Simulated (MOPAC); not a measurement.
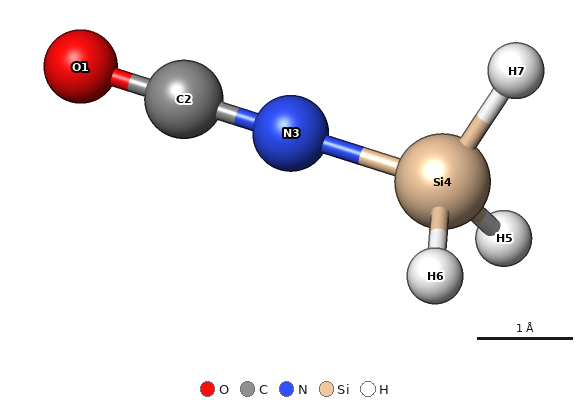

*The structure as given in the input (ball-and-stick view, seen at a tilt; atoms are numbered from 1 in the order of the input).*

Bond lengths as drawn: C–N 1.22 Å, C–O 1.18 Å, H–Si 1.47 Å and N–Si 1.73 Å.

# Run report: CH3NOSi, frequency calculation (part 1 of 2)

CH3NOSi, SMILES O=C=N[SiH3], computed with PM6, closed shell (MOPAC 23.2.5).

The geometry was optimised with PM6.

**Input file (ch3nosi.mop)**
```
PM6 THERMO(298,398,100) FORCE THREADS=1 AUX(PRECISION=6)
job CH3NOSi

O      1.166462 1    -2.437182 1     1.437999 1
C      0.721943 1    -1.501389 1     0.882370 1
N      0.261664 1    -0.532335 1     0.307050 1
Si    -0.392338 1     0.843355 1    -0.511222 1
H      0.708339 1     1.627338 1    -1.091628 1
H     -1.137773 1     1.667969 1     0.451776 1
H     -1.294645 1     0.385162 1    -1.578413 1
```

Machine: 1 thread of AMD EPYC (Zen 3), 192 GiB of memory available, shared host.

Run as:
```bash
mopac ch3nosi.mop
```

**Output**
```
MOPAC v23.2.5
PM6 CALCULATION RESULTS

 *  PM6        - The PM6 Hamiltonian to be used
 *  FORCE      - FORCE CALCULATION SPECIFIED
 *  THREADS=1  - MULTI-THREADING NOT USED
 *  AUX        - OUTPUT AUXILIARY INFORMATION
 *  THERMO     - THERMODYNAMIC QUANTITIES TO BE CALCULATED
PM6 THERMO(298,398,100) FORCE THREADS=1 AUX(PRECISION=6)
 job CH3NOSi

   ATOM   CHEMICAL          X               Y               Z
  NUMBER   SYMBOL      (ANGSTROMS)     (ANGSTROMS)     (ANGSTROMS)

     1       O          1.16646200  *  -2.43718200  *   1.43799900  *
     2       C          0.72194300  *  -1.50138900  *   0.88237000  *
     3       N          0.26166400  *  -0.53233500  *   0.30705000  *
     4      Si         -0.39233800  *   0.84335500  *  -0.51122200  *
     5       H          0.70833900  *   1.62733800  *  -1.09162800  *
     6       H         -1.13777300  *   1.66796900  *   0.45177600  *
     7       H         -1.29464500  *   0.38516200  *  -1.57841300  *

          CARTESIAN COORDINATES

    NO.       ATOM           X           Y           Z

     1         O          1.1665     -2.4372      1.4380
     2         C          0.7219     -1.5014      0.8824
     3         N          0.2617     -0.5323      0.3071
     4        Si         -0.3923      0.8434     -0.5112
     5         H          0.7083      1.6273     -1.0916
     6         H         -1.1378      1.6680      0.4518
     7         H         -1.2946      0.3852     -1.5784

           Empirical Formula: C H3 N O Si  =     7 atoms

      MOLECULAR POINT GROUP   :   C3v

      RHF CALCULATION, NO. OF DOUBLY OCCUPIED LEVELS = 11

          HEAT OF FORMATION =     -45.799361 KCALS/MOLE

          CARTESIAN COORDINATE DERIVATIVES

   NUMBER  ATOM         X            Y            Z

     1       O     -0.000165     0.010284    -0.002265
     2       C     -0.000354    -0.009483     0.001319
     3       N     -0.001689     0.001336     0.000810
     4      Si      0.001642    -0.003475    -0.003379
     5       H      0.000686     0.001593    -0.000327
     6       H      0.007038    -0.000933     0.003812
     7       H     -0.007159     0.000679     0.000030

 DIPOLE           X         Y         Z       TOTAL
 POINT-CHG.     3.255     0.002    -0.001     3.255
 HYBRID        -1.729    -0.001     0.000     1.729
 SUM            1.525     0.001    -0.000     1.525

          GRADIENT NORM =   0.01881

          MOLECULAR WEIGHT =   73.13

          ROTATIONAL CONSTANTS IN CM(-1)

          A =    2.88774407   B =    0.07988947   C =    0.07988946

           PRINCIPAL MOMENTS OF INERTIA IN UNITS OF 10**(-40)*GRAM-CM**2

          A =        9.6936   B =      350.3935   C =      350.3935

          ORIENTATION OF MOLECULE IN FORCE CALCULATION

    NO.       ATOM         X         Y         Z

     1          O      -2.4250   -0.0006    0.0002
     2          C      -1.2494   -0.0006    0.0002
     3          N      -0.0320   -0.0006    0.0002
     4         Si       1.6971    0.0008   -0.0002
     5          H       2.1793   -0.5440   -1.2784
     6          H       2.1803   -0.8329    1.1108
     7          H       2.1778    1.3807    0.1665

    FIRST DERIVATIVES WILL BE USED IN THE CALCULATION OF SECOND DERIVATIVES

          ESTIMATED TIME TO COMPLETE CALCULATION =        0.33 SECONDS

    FOR POINT-GROUP C3v  THERE ARE   6 UNIQUE SYMMETRY FUNCTIONS.

 STEP:   1 TIME =     0.01 SECS, INTEGRAL =      0.01 TIME LEFT: 172799.98
 STEP:   2 TIME =     0.00 SECS, INTEGRAL =      0.01 TIME LEFT: 172799.98
 STEP:   3 TIME =     0.01 SECS, INTEGRAL =      0.02 TIME LEFT: 172799.97
 STEP:   4 TIME =     0.01 SECS, INTEGRAL =      0.03 TIME LEFT: 172799.96
 STEP:   5 TIME =     0.01 SECS, INTEGRAL =      0.04 TIME LEFT: 172799.96
 STEP:   6 TIME =     0.00 SECS, INTEGRAL =      0.04 TIME LEFT: 172799.95
 STEP:   7 TIME =     0.01 SECS, INTEGRAL =      0.05 TIME LEFT: 172799.95
 STEP:   8 TIME =     0.00 SECS, INTEGRAL =      0.05 TIME LEFT: 172799.94
 STEP:   9 TIME =     0.00 SECS, INTEGRAL =      0.05 TIME LEFT: 172799.94
 STEP:  10 TIME =     0.00 SECS, INTEGRAL =      0.06 TIME LEFT: 172799.93
 STEP:  11 TIME =     0.00 SECS, INTEGRAL =      0.06 TIME LEFT: 172799.93
 STEP:  12 TIME =     0.01 SECS, INTEGRAL =      0.07 TIME LEFT: 172799.92
 STEP:  13 TIME =     0.00 SECS, INTEGRAL =      0.08 TIME LEFT: 172799.91
 STEP:  14 TIME =     0.00 SECS, INTEGRAL =      0.08 TIME LEFT: 172799.91
 STEP:  15 TIME =     0.00 SECS, INTEGRAL =      0.09 TIME LEFT: 172799.91
 STEP:  16                       INTEGRAL =      0.09 TIME LEFT: 172799.91
 STEP:  17                       INTEGRAL =      0.09 TIME LEFT: 172799.91
 STEP:  18                       INTEGRAL =      0.09 TIME LEFT: 172799.91
 STEP:  19                       INTEGRAL =      0.09 TIME LEFT: 172799.91
 STEP:  20                       INTEGRAL =      0.09 TIME LEFT: 172799.91
 STEP:  21                       INTEGRAL =      0.09 TIME LEFT: 172799.91

(To convert to Hartree/Bohr^2, multiply by (10^(-21) x N x a0^2)/(4.184 x 627.51) =  0.0642)

           FORCE MATRIX IN MILLIDYNES/ANGSTROM

                  O  1       C  2       N  3      Si  4       H  5       H  6
 ------------------------------------------------------------------------------
     O    1  15.355593
     C    2  13.360602  26.859148
     N    3   2.437720  11.918097  17.546285
    Si    4   0.511553   1.772347   2.946967   8.759563
     H    5   0.041160   0.081588   0.197371   2.596879   2.647263
     H    6   0.041194   0.081603   0.196611   2.597068   0.188341   2.647263
     H    7   0.041220   0.081750   0.196845   2.597038   0.187635   0.187635

                  H  7
 ------------------
     H    7   2.647263

          HEAT OF FORMATION =     -45.799361 KCALS/MOLE

          ZERO POINT ENERGY      22.824 KCAL/MOL

           NORMAL COORDINATE ANALYSIS (Total motion = 1 Angstrom)

   Root No.       1         2         3         4         5         6         7         8

                 1 E       1 E       2 E       2 E       3 E       3 E       1 A1      4 E

                 125.9     125.9     504.2     504.2     594.3     594.3     609.6     906.1

           1    0.0000    0.0000   -0.0000    0.0001    0.0000    0.0000   -0.1353   -0.0000
           2   -0.0307   -0.1038   -0.0332   -0.1395    0.0005   -0.0019   -0.0001    0.0004
           3   -0.1034    0.0308   -0.1386    0.0334    0.0018    0.0005    0.0000    0.0002
           4   -0.0000   -0.0000    0.0000   -0.0001   -0.0000   -0.0000   -0.1030    0.0000
           5    0.0113    0.0382    0.0846    0.3554   -0.0021    0.0089   -0.0000   -0.0018
           6    0.0381   -0.0114    0.3533   -0.0851   -0.0086   -0.0022    0.0000   -0.0008
           7   -0.0000   -0.0001   -0.0000    0.0000    0.0000    0.0000   -0.0752   -0.0000
           8    0.0594    0.2006   -0.0293   -0.1232    0.0121   -0.0514   -0.0000    0.0052
           9    0.1998   -0.0596   -0.1225    0.0295    0.0497    0.0125    0.0000    0.0023
          10    0.0000    0.0000   -0.0000    0.0000   -0.0000   -0.0000    0.1390    0.0000
          11   -0.0131   -0.0442   -0.0038   -0.0159   -0.0078    0.0333    0.0001   -0.0225
          12   -0.0440    0.0131   -0.0158    0.0038   -0.0322   -0.0081   -0.0000   -0.0099
          13   -0.2245   -0.0258    0.1587    0.0270    0.4267   -0.0733    0.1821   -0.0731
          14   -0.0348   -0.1232    0.0083    0.0489    0.0376   -0.0725    0.0050    0.2808
          15   -0.1202    0.0370    0.0406   -0.0133    0.1162    0.0082    0.0115   -0.1640
          16    0.1345   -0.1822   -0.1027    0.1247   -0.2748   -0.3455    0.1821   -0.0230
          17   -0.0380   -0.1219    0.0153    0.0452   -0.0049   -0.0952    0.0076    0.3591
          18   -0.1217    0.0347    0.0444   -0.0060    0.0944    0.0517   -0.0101    0.2857
          19    0.0899    0.2082   -0.0561   -0.1518   -0.1520    0.4189    0.1821    0.0959
          20   -0.0353   -0.1204    0.0085    0.0406    0.0352   -0.1213   -0.0124   -0.0694
          21   -0.1220    0.0369    0.0490   -0.0129    0.0690    0.0103   -0.0015    0.1286

   Root No.       9        10        11        12        13        14        15

                 4 E       2 A1      3 A1      4 A1      5 E       5 E       5 A1

                 906.1     926.9    1484.3    2125.6    2138.4    2138.4    2281.3

           1    0.0000    0.0082   -0.3380   -0.0015    0.0000    0.0000   -0.1825
           2   -0.0002    0.0000   -0.0001   -0.0000   -0.0000   -0.0000   -0.0001
           3    0.0004   -0.0000    0.0000    0.0000   -0.0000    0.0000    0.0000
           4   -0.0000   -0.0001    0.0565    0.0023   -0.0000    0.0000    0.5007
           5    0.0008   -0.0000    0.0001   -0.0000   -0.0000   -0.0001    0.0002
           6   -0.0018    0.0000   -0.0000    0.0000   -0.0000    0.0000   -0.0001
           7    0.0000    0.0023    0.4387    0.0011    0.0000    0.0000   -0.2168
           8   -0.0023    0.0000    0.0002    0.0000   -0.0002   -0.0005   -0.0001
           9    0.0052   -0.0000   -0.0000   -0.0000   -0.0004    0.0002    0.0000
          10   -0.0000   -0.0373   -0.0470   -0.0130    0.0000    0.0000   -0.0042
          11    0.0099   -0.0000   -0.0001   -0.0000   -0.0091   -0.0256   -0.0000
          12   -0.0227    0.0000    0.0000    0.0000   -0.0225    0.0103    0.0000
          13   -0.0690    0.2923   -0.0318    0.1145   -0.1642   -0.0037    0.0200
          14   -0.3335    0.0486    0.0094   -0.1203    0.1800    0.0001    0.0098
          15    0.1003    0.1137    0.0223   -0.2821    0.4223    0.0114    0.0229
          16    0.0982    0.2923   -0.0318    0.1146    0.0850   -0.1599    0.0200
          17    0.1198    0.0743    0.0145   -0.1841   -0.1452    0.2664    0.0149
          18    0.0214   -0.0989   -0.0194    0.2453    0.1880   -0.3585   -0.0199
          19   -0.0291    0.2924   -0.0317    0.1144    0.0792    0.1633    0.0200
          20   -0.0386   -0.1226   -0.0241    0.3045    0.2204    0.4536   -0.0247
          21    0.4533   -0.0149   -0.0029    0.0368    0.0232    0.0571   -0.0030

           MASS-WEIGHTED COORDINATE ANALYSIS (NORMAL COORDINATES)

   Root No.       1         2         3         4         5         6         7         8

                 1 E       1 E       2 E       2 E       3 E       3 E       1 A1      4 E

                 125.9     125.9     504.2     504.2     594.3     594.3     609.6     906.1
```

Time and hardware: the MOPAC run behind this (7 atoms in its input) took 0.16 s of wall time on one thread of AMD EPYC 7R13 (Zen 3). The machine was shared, so the time is rough.
